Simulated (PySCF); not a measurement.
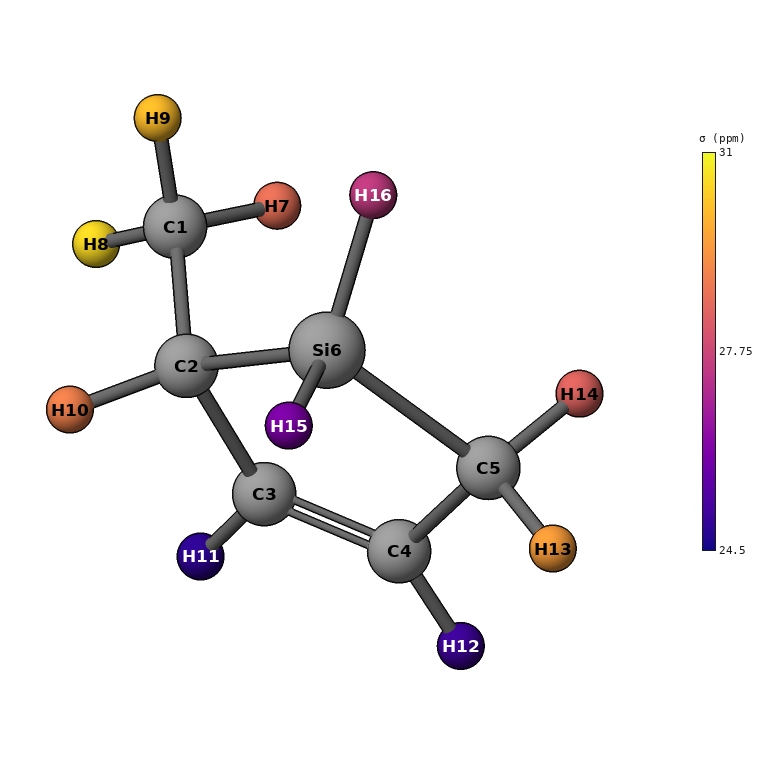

Atoms are coloured by their isotropic NMR shieldings (H only, the others grey). Geometry: a frame of a GFN2-xTB molecular-dynamics simulation, not a minimum. Level of theory: GIAO PBE0/pcSseg-1 NMR shielding, non-relativistic, gas phase (PySCF 2.14.0).

Give the isotropic NMR shieldings of the H atoms atom by atom.

| atom | σ (ppm) |
| --- | --- |
| H7 | 28.69 |
| H8 | 30.52 |
| H9 | 30.07 |
| H10 | 29.02 |
| H11 | 24.88 |
| H12 | 25.13 |
| H13 | 29.53 |
| H14 | 28.42 |
| H15 | 26.15 |
| H16 | 27.51 |

Run time: the PBE0/pcSseg-1 NMR shielding run behind this (16 atoms in its input) needed 48 s (wall time) on one thread (processor not recorded).
